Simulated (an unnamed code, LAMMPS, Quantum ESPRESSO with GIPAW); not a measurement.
# From local structure to NMR parameters in Si4K8O12

The model is a silicate glass of 24 atoms, Si4K8O12, relaxed by DFT.

```xyz
24
Lattice="6.9676 0.6851 0.9706 0.6851 7.3360 0.0867 0.9706 0.0867 9.1225" Properties=species:S:1:pos:R:3 pbc="T T T"
Si    2.2261    3.3482    5.5029
Si    0.9522    6.0004    4.2657
Si    3.9813    7.2938    1.0526
Si    1.2621    1.3238    3.1926
K     6.7846    5.6823    8.3415
K     6.1026    2.0128    7.0014
K     7.5888    0.4810   10.7317
K     3.8802    6.1714    6.5425
K     2.8774    4.3467    1.8655
K     4.4879    1.1265    3.9849
K     1.9297    2.0555   -0.7465
K     5.7459    4.7037    3.8957
O     6.4685    6.8508    5.9589
O     2.3651    0.9861    2.0063
O     5.2742    1.0806    9.3204
O     7.8294    6.2251    3.7084
O     4.7866    6.2054    1.9641
O     6.7952    2.3654    3.5551
O     3.7895    3.2246    5.9365
O     3.9008    6.6731    9.1162
O     1.9304    4.9797    5.1866
O     2.0164    2.5766    4.0095
O     1.8720    7.4318    4.4180
O     1.1639    2.8543    6.6154
```

Atoms are numbered through the whole cell, in this order.

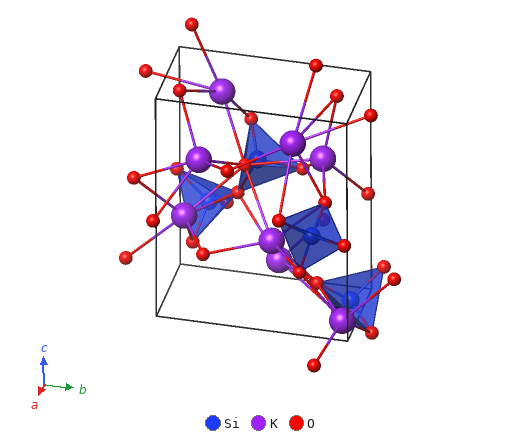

The relaxed model (silicon blue, potassium purple, oxygen red). Some periodic images of atoms are drawn too.

| atom | surroundings | further | mean bond (Å) | bridge angle (°) |
| --- | --- | --- | --- | --- |
| Si1 | Q2 | next 2 Si | 1.656 | 144 |
| Si2 | Q2 | next 2 Si | 1.656 | 134 |
| Si3 | Q1 | next 1 Si | 1.663 | 155 |
| Si4 | Q3 | next 3 Si | 1.651 | 142 |
| K5 | K[6] | - | 2.924 | - |
| K6 | K[5] | - | 2.751 | - |
| K7 | K[6] | - | 2.851 | - |
| K8 | K[5] | - | 2.842 | - |
| K9 | K[5] | - | 2.880 | - |
| K10 | K[6] | - | 2.881 | - |
| K11 | K[5] | - | 2.807 | - |
| K12 | K[5] | - | 2.811 | - |
| O13 | non-bridging Si-O | near 5 K | 1.630 | - |
| O14 | bridging Si-O-Si | near 4 K | 1.694 | 155 |
| O15 | non-bridging Si-O | near 4 K | 1.637 | - |
| O16 | non-bridging Si-O | near 3 K | 1.598 | - |
| O17 | non-bridging Si-O | near 5 K | 1.632 | - |
| O18 | non-bridging Si-O | near 3 K | 1.598 | - |
| O19 | non-bridging Si-O | near 5 K | 1.627 | - |
| O20 | non-bridging Si-O | near 5 K | 1.651 | - |
| O21 | bridging Si-O-Si | near 2 K | 1.688 | 142 |
| O22 | bridging Si-O-Si | near 2 K | 1.684 | 146 |
| O23 | bridging Si-O-Si | near 2 K | 1.692 | 125 |
| O24 | non-bridging Si-O | near 3 K | 1.616 | - |

Estimate the calculated NMR parameters of the sites listed (PBE; shieldings by GIPAW, field gradients by a separate PAW run).

To turn shieldings into shifts, lines fitted to measured solids are used. 29Si: δ = (307.6 − σ) / 1.246, zero at TMS, fitted to 11 measured sites in Al2Si2O5(OH)4, Al2SiO5, BaSiO3, Li2Si2O5, LiAlSi2O6, Mg3Si4O10(OH)2, Na2Si2O5, SiO2 and SrLi2SiO4 and others, with a scatter of 1.4 ppm (standard error over the points kept). Those crystals were relaxed in atoms and cell by the unnamed code on the PAW set used for this model (soft_1). The σ that goes into the line is σ_iso plus the shape term of a spherical sample, 7.6 ppm here. The silicon line rests on four-coordinate oxides alone.

σ_iso holds no macroscopic shape term. C_Q is for 39K and 17O.

| atom | σ_iso (ppm) | span (ppm) | δ_iso (ppm) | C_Q (MHz) | η_Q |
| --- | --- | --- | --- | --- | --- |
| Si1 | 403.0 | 133.4 | -82.7 | - | - |
| Si2 | 400.0 | 127.6 | -80.2 | - | - |
| Si3 | 388.2 | 102.5 | -70.8 | - | - |
| Si4 | 413.6 | 107.7 | -91.1 | - | - |
| K5 | 1164.8 | 96.7 | - | 7.34 | 0.55 |
| K6 | 1155.4 | 41.9 | - | -3.00 | 0.69 |
| K7 | 1148.5 | 75.4 | - | -5.43 | 0.45 |
| K8 | 1177.2 | 94.5 | - | -5.18 | 0.75 |
| K9 | 1179.4 | 64.3 | - | 5.68 | 0.54 |
| K10 | 1171.7 | 37.3 | - | -3.21 | 0.92 |
| K11 | 1155.1 | 121.1 | - | -8.54 | 0.46 |
| K12 | 1158.2 | 67.9 | - | -4.58 | 0.60 |
| O13 | 138.4 | 17.9 | - | -2.97 | 0.23 |
| O14 | 174.8 | 76.2 | - | -5.73 | 0.16 |
| O15 | 132.3 | 50.7 | - | -2.70 | 0.36 |
| O16 | 124.3 | 41.6 | - | -2.93 | 0.29 |
| O17 | 140.1 | 42.8 | - | -2.60 | 0.42 |
| O18 | 152.5 | 55.3 | - | -2.91 | 0.11 |
| O19 | 161.3 | 21.3 | - | -2.65 | 0.17 |
| O20 | 131.9 | 58.7 | - | -2.95 | 0.44 |
| O21 | 166.6 | 54.0 | - | -5.25 | 0.25 |
| O22 | 177.9 | 66.8 | - | -5.71 | 0.19 |
| O23 | 173.1 | 70.7 | - | -4.75 | 0.51 |
| O24 | 133.9 | 59.0 | - | -2.93 | 0.14 |

The 39K classes overlap, and bond length explains only part of their spread (correlation with the shift (read from the shieldings) -0.49 over 8 atoms). Non-bridging oxygens have smaller couplings than bridging ones (mean P_Q 2.9 against 5.4 MHz), as their bonds to the modifiers are more ionic. The mean 29Si shift falls with the number of bridging anions, by 10 to 11 ppm per bridge from Q1 to Q3, the order on which Qn assignments rest, though with so few atoms angles weigh in as well. Over the 5 sites of class K[5], σ_iso rises with the mean bond length, by 2.2 ppm for each 0.01 Å (correlation +0.86; few points, so a rough guide). A cell this small, quenched at 20 K/ps, samples local units but gives no reliable shares of them. Strain and the lack of motion tend to raise the couplings of tetrahedral and modifier sites above measured ones. In tests on four oxide crystals this set-up gave field gradients 4 to 9 % above those of a second PAW code at oxygen, and 6 % below at Al in corundum. The k mesh (2×2×2, shifted) is coarse and was not converged for this cell.

Measured cost of this study's runs, whether or not they are used above (PBE, K2SiO3, 24 atoms, k-mesh 2×2×2), on shared hosts:

| program | run | cutoff | hardware | wall time |
| --- | --- | --- | --- | --- |
| unnamed code | SCF and fields at the nuclei | 420 eV | 4 threads of Arm Neoverse V1 | 11 s |

Each time is that of one step. Some steps read the files of earlier runs, which need not all be listed here.

[Logs are printed without paths, hosts, clocks, repeated set-up lines and the standing remarks that a program may print on its own settings, such as how far it seeks lower states.]

[Hosts, paths, dates, database ids (printed as entryN), source tags and the programs' standing remarks are cut or masked in the printed files.]

[Where a shifted k mesh is named, it is that of the shielding runs; field gradients and relaxations by the unnamed code can have run on the unshifted mesh.]

[This study's Quantum ESPRESSO runs used a patched development version (8.0dev).]
